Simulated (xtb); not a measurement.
## Energy and gradient calculation of CH$_{4}$F$_{3}$NSi

CH$_{4}$F$_{3}$NSi, computed with GFN2-xTB (xtb 6.7.1).

The geometry comes from this level: PBE0-D4/def2-TZVP.

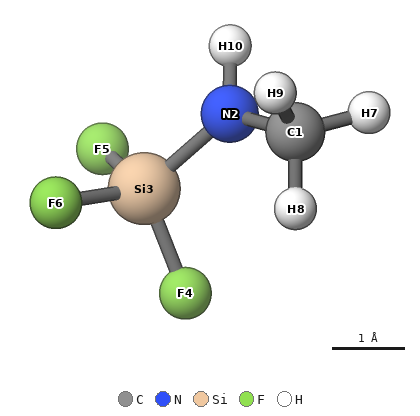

*The input geometry (ball-and-stick view, seen at an oblique angle; atoms are numbered from 1 in the order of the input).*

## The input (geom.xyz)
```
10

C      0.19210    -1.05400     0.94030
N      0.60950     0.07190     0.12610
Si    -0.36150     0.92450    -0.93130
F     -1.15790    -0.04990    -1.88150
F      0.54260     1.88950    -1.78710
F     -1.47550     1.81970    -0.25810
H      0.92480    -1.86350     0.89330
H     -0.75140    -1.45280     0.56360
H      0.04190    -0.77910     1.98900
H      1.51850     0.44260     0.34850
```

Command:
```bash
xtb --json --gfn 2 --grad -- geom.xyz > geom.out 2> xtb.err
```

## Log
```
* xtb version 6.7.1
   ID    Z sym.   atoms
    1    6 C      1
    2    7 N      2
    3   14 Si     3
    4    9 F      4-6
    5    1 H      7-10

           -------------------------------------------------
          |                Calculation Setup                |
           -------------------------------------------------

          program call               : xtb --json --gfn 2 --grad -- geom.xyz
          coordinate file            : geom.xyz
          omp threads                :                     1

           -------------------------------------------------
          |                 G F N 2 - x T B                 |
           -------------------------------------------------

      * Hamiltonian:
        H0-scaling (s, p, d)           1.850000    2.230000    2.230000
        zeta-weighting                 0.500000
      * Dispersion:
        s8                             2.700000
        a1                             0.520000
        a2                             5.000000
        s9                             5.000000
      * Repulsion:
        kExp                           1.500000    1.000000
        rExp                           1.000000
      * Coulomb:
        alpha                          2.000000
        third order                    shell-resolved
        anisotropic                    true
        a3                             3.000000
        a5                             4.000000
        cn-shift                       1.200000
        cn-exp                         4.000000
        max-rad                        5.000000

          ...................................................
          :                      SETUP                      :
          :.................................................:
          :  # basis functions                  34          :
          :  # atomic orbitals                  33          :
          :  # shells                           17          :
          :  # electrons                        38          :
          :  max. iterations                   250          :
          :  Hamiltonian                  GFN2-xTB          :
          :  restarted?                      false          :
          :  GBSA solvation                  false          :
          :  PC potential                    false          :
          :  electronic temp.          300.0000000     K    :
          :  accuracy                    1.0000000          :
          :  -> integral cutoff          0.2500000E+02      :
          :  -> integral neglect         0.1000000E-07      :
          :  -> SCF convergence          0.1000000E-05 Eh   :
          :  -> wf. convergence          0.1000000E-03 e    :
          :  Broyden damping             0.4000000          :
          :  net charge                          0          :
          :  unpaired electrons                  0          :
          ...................................................

 iter      E             dE          RMSdq      gap      omega  full diag
   1    -23.3337151 -0.233337E+02  0.563E+00    8.20       0.0  T
   2    -23.3746959 -0.409808E-01  0.324E+00    7.63       1.0  T
   3    -23.3762145 -0.151860E-02  0.105E+00    7.76       1.0  T
   4    -23.3786163 -0.240179E-02  0.534E-01    7.28       1.0  T
   5    -23.3797235 -0.110726E-02  0.235E-01    7.47       1.0  T
   6    -23.3797449 -0.213964E-04  0.605E-02    7.47       1.0  T
   7    -23.3797450 -0.618292E-07  0.234E-02    7.48       1.4  T
   8    -23.3797456 -0.594537E-06  0.507E-03    7.48       6.2  T
   9    -23.3797456  0.702121E-08  0.170E-03    7.48      18.7  T
  10    -23.3797456 -0.127915E-07  0.797E-04    7.48      39.7  T
  11    -23.3797456 -0.473728E-08  0.157E-04    7.48     201.9  T

   *** convergence criteria satisfied after 11 iterations ***

         #    Occupation            Energy/Eh            Energy/eV
      -------------------------------------------------------------
         1        2.0000           -0.9290651             -25.2811
       ...           ...                  ...                  ...
        13        2.0000           -0.5221438             -14.2083
        14        2.0000           -0.5207988             -14.1717
        15        2.0000           -0.5195712             -14.1383
        16        2.0000           -0.5191024             -14.1255
        17        2.0000           -0.5133353             -13.9686
        18        2.0000           -0.4716336             -12.8338
        19        2.0000           -0.4059431             -11.0463 (HOMO)
        20                         -0.1310108              -3.5650 (LUMO)
        21                         -0.1156705              -3.1476
        22                         -0.1065649              -2.8998
        23                          0.0278913               0.7590
        24                          0.0591696               1.6101
       ...                                ...                  ...
        33                          1.0258329              27.9143
      -------------------------------------------------------------
                  HL-Gap            0.2749323 Eh            7.4813 eV
             Fermi-level           -0.2684769 Eh           -7.3056 eV

 SCC (total)                   0 d,  0 h,  0 min,  0.015 sec
 SCC setup                      ...        0 min,  0.000 sec (  0.881%)
 Dispersion                     ...        0 min,  0.000 sec (  0.509%)
 classical contributions        ...        0 min,  0.000 sec (  0.197%)
 integral evaluation            ...        0 min,  0.002 sec ( 13.742%)
 iterations                     ...        0 min,  0.007 sec ( 50.043%)
 molecular gradient             ...        0 min,  0.005 sec ( 33.175%)
 printout                       ...        0 min,  0.000 sec (  1.342%)

         :::::::::::::::::::::::::::::::::::::::::::::::::::::
         ::                     SUMMARY                     ::
         :::::::::::::::::::::::::::::::::::::::::::::::::::::
         :: total energy             -23.229491197642 Eh    ::
         :: gradient norm              0.018126077194 Eh/a0 ::
         :: HOMO-LUMO gap              7.481288110493 eV    ::
         ::.................................................::
         :: SCC energy               -23.379741707958 Eh    ::
         :: -> isotropic ES            0.057639637691 Eh    ::
         :: -> anisotropic ES          0.000499583896 Eh    ::
         :: -> anisotropic XC         -0.000334334325 Eh    ::
         :: -> dispersion             -0.005532119119 Eh    ::
         :: repulsion energy           0.150250510316 Eh    ::
         :: add. restraining           0.000000000000 Eh    ::
         :: total charge              -0.000000000000 e     ::
         :::::::::::::::::::::::::::::::::::::::::::::::::::::

           -------------------------------------------------
          |                Property Printout                |
           -------------------------------------------------

    * Orbital Energies and Occupations

         #    Occupation            Energy/Eh            Energy/eV
      -------------------------------------------------------------
         1        2.0000           -0.9290651             -25.2811
       ...           ...                  ...                  ...
         7        2.0000           -0.5578554             -15.1800
         8        2.0000           -0.5529346             -15.0461
         9        2.0000           -0.5520170             -15.0211
        10        2.0000           -0.5399803             -14.6936
        11        2.0000           -0.5294343             -14.4066
        12        2.0000           -0.5290839             -14.3971
        13        2.0000           -0.5221438             -14.2083
        14        2.0000           -0.5207988             -14.1717
        15        2.0000           -0.5195712             -14.1383
        16        2.0000           -0.5191024             -14.1255
        17        2.0000           -0.5133353             -13.9686
        18        2.0000           -0.4716336             -12.8338
        19        2.0000           -0.4059431             -11.0463 (HOMO)
        20                         -0.1310108              -3.5650 (LUMO)
        21                         -0.1156705              -3.1476
        22                         -0.1065649              -2.8998
        23                          0.0278913               0.7590
        24                          0.0591696               1.6101
        25                          0.0727673               1.9801
        26                          0.1426007               3.8804
        27                          0.1550599               4.2194
        28                          0.1931527               5.2560
        29                          0.2360681               6.4237
        30                          0.3971222              10.8062
       ...                                ...                  ...
        33                          1.0258329              27.9143
      -------------------------------------------------------------
                  HL-Gap            0.2749323 Eh            7.4813 eV
             Fermi-level           -0.2684769 Eh           -7.3056 eV

     #   Z          covCN         q      C6AA      α(0)
     1   6 C        3.716    -0.041    21.441     6.615
     2   7 N        2.589    -0.281    27.265     7.755
     3  14 Si       2.975     0.704   161.128    27.730
     4   9 F        0.705    -0.232    11.587     4.019
     5   9 F        0.705    -0.243    11.700     4.039
     6   9 F        0.705    -0.233    11.597     4.021
     7   1 H        0.924     0.052     2.301     2.372
     8   1 H        0.924     0.055     2.259     2.350
     9   1 H        0.924     0.046     2.375     2.410
    10   1 H        0.862     0.175     1.241     1.745

 Mol. C6AA /au·bohr⁶  :       1408.314411
 Mol. C8AA /au·bohr⁸  :      45501.317286
 Mol. α(0) /au        :         63.056801

Wiberg/Mayer (AO) data.
largest (>0.10) Wiberg bond orders for each atom

 ---------------------------------------------------------------------------
     #   Z sym  total        # sym  WBO       # sym  WBO       # sym  WBO
 ---------------------------------------------------------------------------
     1   6 C    3.970 --     2 N    1.024     8 H    0.989     7 H    0.981
                             9 H    0.980
     2   7 N    3.320 --     3 Si   1.189     1 C    1.024    10 H    0.950
     3  14 Si   4.470 --     2 N    1.189     4 F    1.096     6 F    1.088
                             5 F    1.083
     4   9 F    1.230 --     3 Si   1.096
     5   9 F    1.214 --     3 Si   1.083
     6   9 F    1.229 --     3 Si   1.088
     7   1 H    0.997 --     1 C    0.981
     8   1 H    0.997 --     1 C    0.989
     9   1 H    0.998 --     1 C    0.980
    10   1 H    0.969 --     2 N    0.950
 ---------------------------------------------------------------------------

Topologies differ in total number of bonds
Writing topology from bond orders to xtbtopo.mol

molecular dipole:
                 x           y           z       tot (Debye)
 q only:        0.610      -0.628       0.815
   full:        0.687      -0.624       0.918       3.317
molecular quadrupole (traceless):
                xx          xy          yy          xz          yz          zz
 q only:        1.184       1.139      -0.446      -0.193       0.892      -0.739
  q+dip:        2.062       0.969      -1.179       0.604       1.351      -0.883
   full:        1.653       1.420      -0.901       0.474       0.649      -0.752

           -------------------------------------------------
          | TOTAL ENERGY              -23.229491197642 Eh   |
          | GRADIENT NORM               0.018126077194 Eh/α |
          | HOMO-LUMO GAP               7.481288110493 eV   |
           -------------------------------------------------

------------------------------------------------------------------------
------------------------------------------------------------------------
 total:
 *  cpu-time:     0 d,  0 h,  0 min,  0.031 sec
 * ratio c/w:     0.999 speedup
 SCF:
 *  cpu-time:     0 d,  0 h,  0 min,  0.015 sec
 * ratio c/w:     0.999 speedup
```

## Standard error
```
normal termination of xtb
```

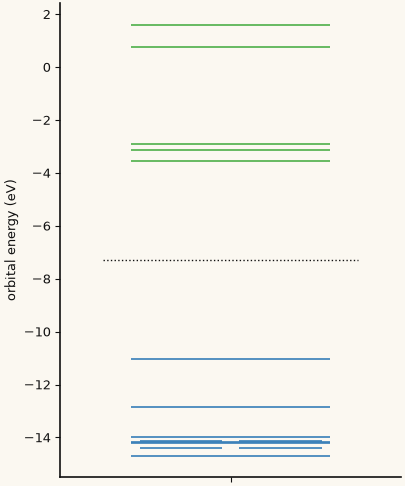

*Orbital energies near the frontier; the dotted line parts filled from empty levels, and levels within 0.02 eV of each other stand side by side.*

Highest filled −11.05 eV, lowest empty −3.56 eV, 7.49 eV apart.

## Summary

```csv
quantity,value
outcome,converged
electrons treated,38
total energy,−23.229491 hartree
dispersion energy,−0.005532 hartree
basis functions,34
largest force,0.614 eV/Å
HOMO,−11.05 eV
LUMO,−3.56 eV
dipole moment,3.32 D
hardware,"1 thread of Intel Xeon @ 2.50GHz (Skylake/Cascade Lake), 160 GiB of memory available, shared host"
peak memory,0.096 GiB
```
